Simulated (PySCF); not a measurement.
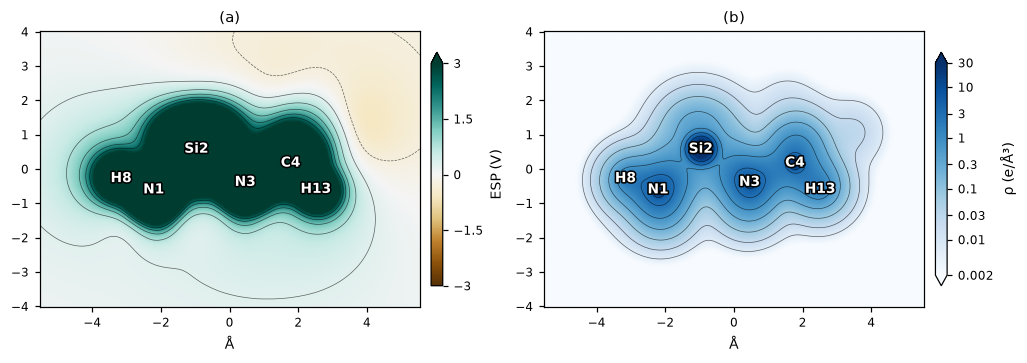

The picture shows: C₂H₈F₂N₂Si (SMILES N[SiH2]NCC(F)F). (a) molecular electrostatic potential; (b) total electron density on the plane of atoms Si2, N1 and H8.

Geometry: GFN2-xTB.

Computed with PBE0/pcSseg-1, SCF density, gas phase, non-relativistic in PySCF.

```yaml
atoms:
  - { symbol: N, position_ang: [2.7004, 0.5802, -0.0769] }
  - { symbol: Si, position_ang: [1.3219, -0.3997, -0.4084] }
  - { symbol: N, position_ang: [0.1422, 0.2845, 0.6556] }
  - { symbol: C, position_ang: [-1.1780, -0.2483, 0.7742] }
  - { symbol: C, position_ang: [-2.1012, 0.1527, -0.3802] }
  - { symbol: F, position_ang: [-1.7860, -0.5178, -1.5144] }
  - { symbol: F, position_ang: [-3.3891, -0.1688, -0.0997] }
  - { symbol: H, position_ang: [3.5202, 0.4201, -0.6373] }
  - { symbol: H, position_ang: [2.9719, 0.7027, 0.8856] }
  - { symbol: H, position_ang: [1.3682, -1.8138, -0.0159] }
  - { symbol: H, position_ang: [1.1003, -0.2534, -1.8472] }
  - { symbol: H, position_ang: [0.1613, 1.2879, 0.7611] }
  - { symbol: H, position_ang: [-1.6556, 0.0909, 1.7011] }
  - { symbol: H, position_ang: [-1.1176, -1.3384, 0.7891] }
  - { symbol: H, position_ang: [-2.0634, 1.2291, -0.6088] }
```

Read the bonding off the picture.

Answer. The section cuts through N, Si, C and H sites.
C–N (1.43 Å): ρ is about 2 e/Å³ halfway.
Si–N (1.72 Å): ρ at the midpoint is about 1.1 e/Å³.
N–H (1.01 Å): the density is about 2.8 e/Å³ at the midpoint.
C–H (1.10 Å): ρ is about 2 e/Å³ halfway.
Outside the dense part of the molecule the potential is most negative (−0.6 V) near F7, which lies off the plane.

Run time: the PBE0/pcSseg-1 NMR shielding run behind this (15 atoms in its input) took 18 s of wall time on one thread of Intel Xeon 6975P-C, with a peak memory of 0.74 GiB. The host was shared with other jobs, which can slow a run.
